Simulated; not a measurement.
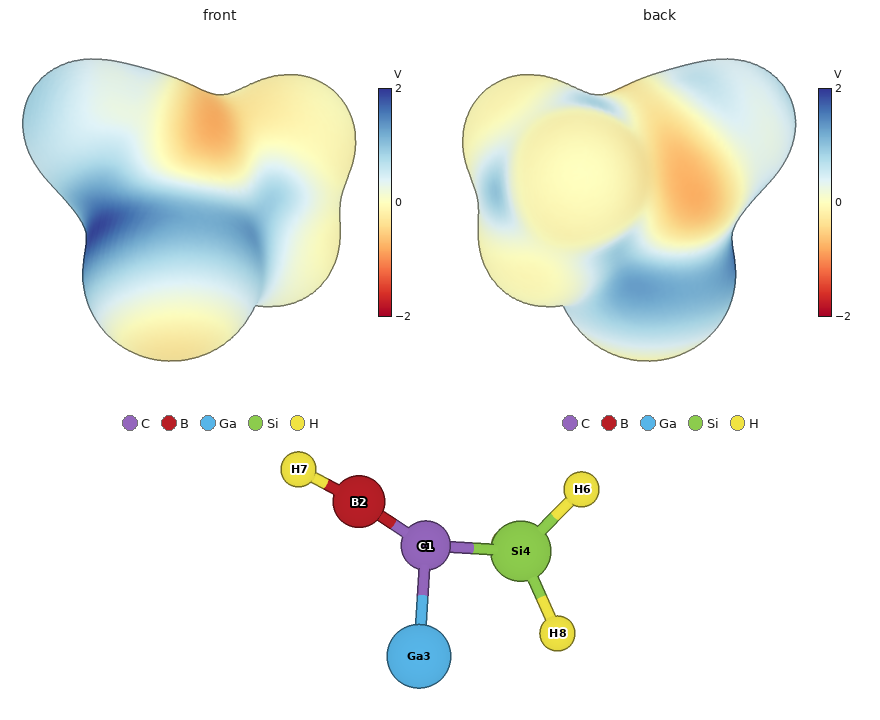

Figure. CH4BGaSi. The electrostatic potential painted on the density surface at 0.002 e/bohr³, seen from the front and from behind; the colour scale runs from red (negative) to blue (positive). The bare structure is drawn below in the same view.

Geometry: PBE0-D3(BJ)/def2-SVP.

Method: isolated molecule in a Gaussian basis; Kohn-Sham density functional theory, functional PBE0.

```yaml
atoms:
  - { symbol: C, position_ang: [-1.1123, 0.9021, 1.4899] }
  - { symbol: B, position_ang: [-0.5415, 1.2483, 2.6787] }
  - { symbol: Ga, position_ang: [-0.8100, -1.1177, 1.1932] }
  - { symbol: Si, position_ang: [-2.0447, 1.4229, 0.0049] }
  - { symbol: H, position_ang: [-3.4075, 1.9468, 0.3244] }
  - { symbol: H, position_ang: [-1.3116, 2.4286, -0.8227] }
  - { symbol: H, position_ang: [-0.0091, 1.4267, 3.7268] }
  - { symbol: H, position_ang: [-2.2343, 0.1954, -0.8570] }
```

Question: Which sites attract a positive test charge, and which a negative one?

Answer: A positive charge is drawn to the negative regions and a negative charge to the positive ones. The most negative region (about −0.8 V) lies over the π face of C1, the most positive (about +1.8 V) over Ga3.

Question: What dipole moment does the calculation give?

Answer: Its dipole moment is 1.15 D.

Time and hardware: the run behind this (8 atoms in its input) needed 2.5 s of wall time on 2 threads of AMD EPYC 9R45 (Zen 5). Launch command: `dft run input.yaml --threads 2 --pin off --max-ram 4350MiB --events-out events.jsonl --progress --plain --runs-dir runs`. The host was shared, and the program was a development build.
